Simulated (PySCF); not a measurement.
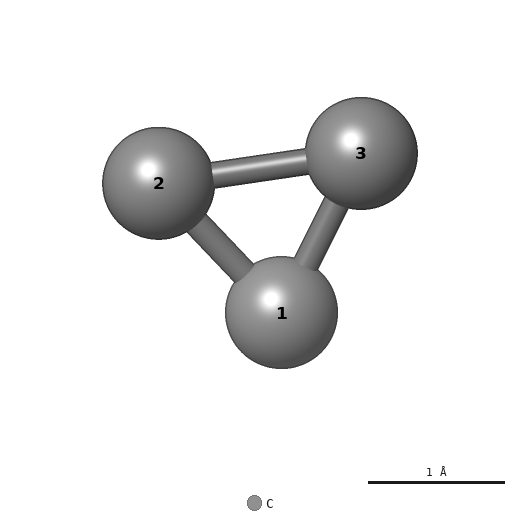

Simulated data, not a measurement (program: PySCF).

Orthographic view. Atoms fade into the background with distance from the viewer. Geometry: a fixed input geometry, not necessarily a minimum.

Write a Z-matrix (Å, degrees) in the order of the atom numbers, with these reference atoms: 2 to 1; 3 to 1, 2.

```
C  
C    1   1.340
C    1   1.344   2    68.6
```
